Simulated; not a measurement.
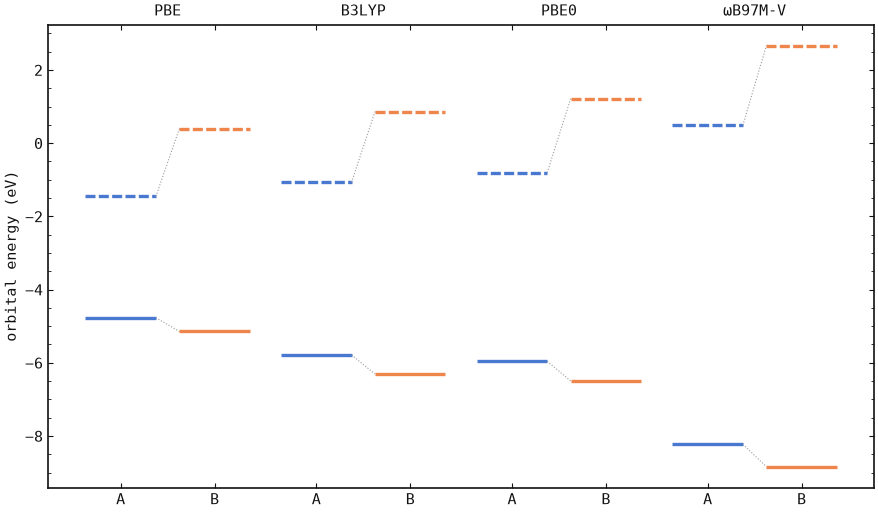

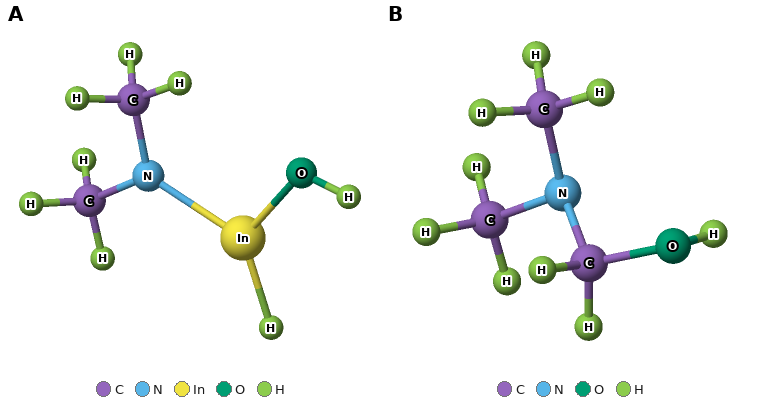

One change: A, C₂H₈InNO (SMILES C[N](C)[InH][OH]), becomes B, C₃H₉NO (SMILES CN(C)CO). InH₂O (bound through In) on N is replaced by CH₃O (bound through C). HOMO (solid) and LUMO (dashed) computed in def2-TZVPP at PBE0-D4/def2-TZVP geometries, both minima by their frequencies, gas phase. Empty levels above zero depend strongly on the basis.

> What does the change do to HOMO and LUMO?

PBE: the HOMO falls by 0.38 eV, the LUMO rises by 1.85 eV, and the separation goes from 3.31 to 5.54 eV. B3LYP: the HOMO falls by 0.52 eV, the LUMO rises by 1.94 eV, and the separation goes from 4.71 to 7.17 eV. PBE0: the HOMO falls by 0.54 eV, the LUMO rises by 2.02 eV, and the separation goes from 5.15 to 7.71 eV. ωB97M-V: the HOMO falls by 0.61 eV, the LUMO rises by 2.17 eV, and the separation goes from 8.72 to 11.50 eV.

> Do the functionals agree on the effect?

They agree on the direction for both levels; the HOMO shift lies between −0.61 and −0.38 eV and the LUMO shift between 1.85 and 2.17 eV, while the separations themselves differ by up to 6.0 eV between functionals.

Note: core potentials past krypton; spin-orbit coupling is left out, and with In it can shift these values; one conformer of each flexible molecule.
